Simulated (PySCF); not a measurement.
**Single-point calculation of GeNH$_{4}$Cl**

- system: GeNH$_{4}$Cl
- method: MP2/aug-cc-pVDZ, RHF (PySCF 2.14.0)

The geometry comes from this level: PBE0-D4/def2-TZVP.

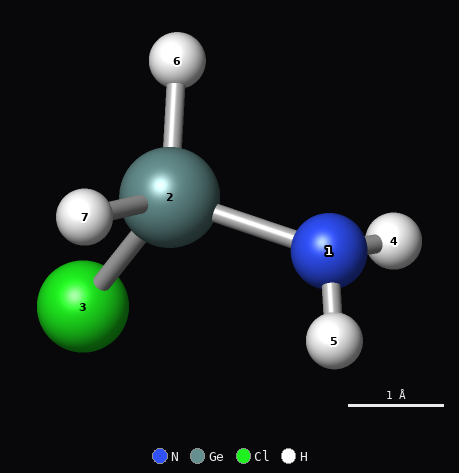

*The input geometry (ball-and-stick view, seen at a tilt; atoms are numbered from 1 in the order of the input). Sticks mark near contacts.*

Bond lengths as drawn: Cl–Ge 2.18 Å, Ge–H 1.53 Å, Ge–N 1.82 Å and H–N 1.01 Å.

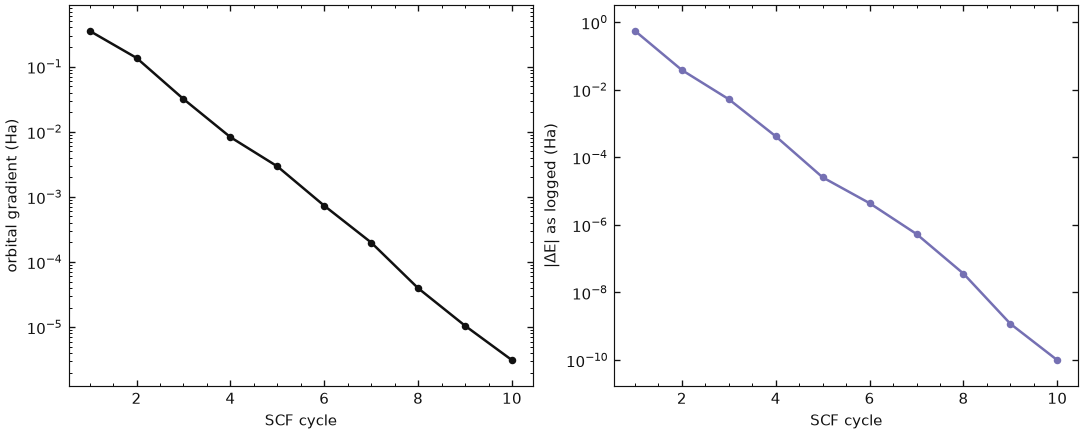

*Convergence of the self-consistent field: orbital gradient and size of the energy change against the SCF cycle.*

The residual falls at every step.

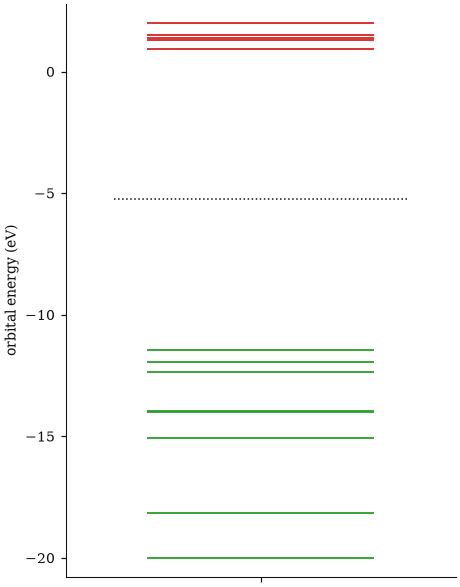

*Orbital energies near the frontier (SCF reference); the dotted line parts filled from empty levels, and levels within 0.02 eV of each other stand side by side.*

Highest filled −11.45 eV, lowest empty 0.94 eV, 12.39 eV apart.

These pictures come from the run below.

The input (run.py):
```python
# [NH2][GeH2][Cl]
from pyscf import gto, mp

mol = gto.Mole()
mol.atom = '''
N     -1.498364     0.974154    -1.365705
Ge     1.095852     0.006236     0.667451
Cl     0.745497    -3.882631     1.954922
H     -3.214235     0.995508    -0.528367
H     -1.623086     0.027779    -3.019215
H      1.056924     1.634424     3.056065
H      3.553063     0.115840    -0.851511
'''
mol.basis = 'aug-cc-pvdz'
mol.unit = 'bohr'
mol.charge = 0
mol.max_memory = 1860
mol.spin = 0
mol.verbose = 4
mol.build()

hf = mol.RHF()
hf.conv_tol = 1e-10
hf.kernel()
if not hf.converged:
    hf = hf.newton().run(hf.mo_coeff, hf.mo_occ)

pt = mp.MP2(hf, frozen=15).run()
e_final = pt.e_tot
print('E = %.10f Eh' % e_final)
```

Launch command:
```bash
OMP_NUM_THREADS=1 python run.py
```

Output:
```
PySCF version 2.14.0

[INPUT] num. atoms = 7
[INPUT] num. electrons = 60
[INPUT] charge = 0
[INPUT] spin (= nelec alpha-beta = 2S) = 0
[INPUT] symmetry False subgroup None
[INPUT] Mole.unit = bohr
[INPUT] Symbol           X                Y                Z      unit          X                Y                Z       unit  Magmom
[INPUT]  1 N     -0.792900082463   0.515500096727  -0.722699962839 AA   -1.498364000000   0.974154000000  -1.365705000000 Bohr   0.0
[INPUT]  2 Ge     0.579899904941   0.003299949087   0.353199858606 AA    1.095852000000   0.006236000000   0.667451000000 Bohr   0.0
[INPUT]  3 Cl     0.394500023209  -2.054599843612   1.034500171526 AA    0.745497000000  -3.882631000000   1.954922000000 Bohr   0.0
[INPUT]  4 H     -1.700899912541   0.526800146889  -0.279599775402 AA   -3.214235000000   0.995508000000  -0.528367000000 Bohr   0.0
[INPUT]  5 H     -0.858900122563   0.014700013742  -1.597699772868 AA   -1.623086000000   0.027779000000  -3.019215000000 Bohr   0.0
[INPUT]  6 H      0.559300094474   0.864899933781   1.617199953090 AA    1.056924000000   1.634424000000   3.056065000000 Bohr   0.0
[INPUT]  7 H      1.880199968563   0.061299888113  -0.450600216048 AA    3.553063000000   0.115840000000  -0.851511000000 Bohr   0.0

nuclear repulsion = 274.823490164065
number of shells = 45
number of NR pGTOs = 215
number of NR cGTOs = 122
basis = aug-cc-pvdz
ecp = {}

******** <class 'pyscf.scf.hf.RHF'> ********
method = RHF
initial guess = minao
damping factor = 0
level_shift factor = 0
DIIS = <class 'pyscf.scf.diis.CDIIS'>
diis_start_cycle = 1
diis_space = 8
diis_damp = 0
SCF conv_tol = 1e-10
SCF conv_tol_grad = None
SCF max_cycles = 50
direct_scf = True
direct_scf_tol = 1e-13
Set gradient conv threshold to 1e-05
Initial guess from minao.
init E= -2591.08880303067
  HOMO = -0.314764336279354  LUMO = 0.025297144161379  gap/eV = 9.25354
cycle= 1 E= -2591.6432474421  delta_E= -0.554  |g|= 0.354  |ddm|= 2.22
  HOMO = -0.408416126399022  LUMO = 0.0298279562456081  gap/eV = 11.92523
cycle= 2 E= -2591.68156469765  delta_E= -0.0383  |g|= 0.136  |ddm|= 0.55
  HOMO = -0.424679440629963  LUMO = 0.0335405287052017  gap/eV = 12.46880
cycle= 3 E= -2591.68680444733  delta_E= -0.00524  |g|= 0.0318  |ddm|= 0.18
  HOMO = -0.418679750557753  LUMO = 0.0344611200909894  gap/eV = 12.33059
cycle= 4 E= -2591.68722384053  delta_E= -0.000419  |g|= 0.00826  |ddm|= 0.0757
  HOMO = -0.420918268309305  LUMO = 0.0343159282191716  gap/eV = 12.38755
cycle= 5 E= -2591.6872493045  delta_E= -2.55e-05  |g|= 0.00294  |ddm|= 0.0137
  HOMO = -0.420529347954349  LUMO = 0.0343548872673072  gap/eV = 12.37803
cycle= 6 E= -2591.68725369473  delta_E= -4.39e-06  |g|= 0.000731  |ddm|= 0.00569
  HOMO = -0.42068300686446  LUMO = 0.0343598513955432  gap/eV = 12.38235
cycle= 7 E= -2591.68725423133  delta_E= -5.37e-07  |g|= 0.000199  |ddm|= 0.00222
  HOMO = -0.420683373018582  LUMO = 0.0343643850952313  gap/eV = 12.38248
cycle= 8 E= -2591.68725426744  delta_E= -3.61e-08  |g|= 3.96e-05  |ddm|= 0.000682
  HOMO = -0.420688337404418  LUMO = 0.0343652275546029  gap/eV = 12.38264
cycle= 9 E= -2591.68725426861  delta_E= -1.18e-09  |g|= 1.05e-05  |ddm|= 0.000125
  HOMO = -0.420687853718367  LUMO = 0.0343653070382888  gap/eV = 12.38263
cycle= 10 E= -2591.68725426871  delta_E= -9.91e-11  |g|= 3.11e-06  |ddm|= 3.44e-05
  HOMO = -0.420688304901883  LUMO = 0.0343653065054057  gap/eV = 12.38264
Extra cycle  E= -2591.68725426871  delta_E= 2.27e-12  |g|= 1.45e-06  |ddm|= 7.48e-06
converged SCF energy = -2591.68725426871

******** <class 'pyscf.mp.mp2.RMP2'> ********
nocc = 15, nmo = 107
frozen orbitals 15
E(RMP2) = -2592.14621068119  E_corr = -0.45895641247454
E(SCS-RMP2) = -2592.13832690026  E_corr = -0.451072631549711
E_corr(same-spin) = -0.115009688561235
E_corr(oppo-spin) = -0.343946723913305
E = -2592.1462106812 Eh
```

Results in brief:

| quantity | value |
| --- | --- |
| outcome | converged |
| total energy | −2592.146211 hartree |
| SCF energy | −2591.687254 hartree |
| correlation energy | −0.458956 hartree |
| basis functions | 122 |
| HOMO of the SCF reference | −11.45 eV |
| LUMO of the SCF reference | 0.94 eV |
| hardware | 1 thread of Arm Neoverse V2, 24 GiB of memory available, shared host |
| wall time | 4.8 s |
| peak memory | 0.42 GiB |
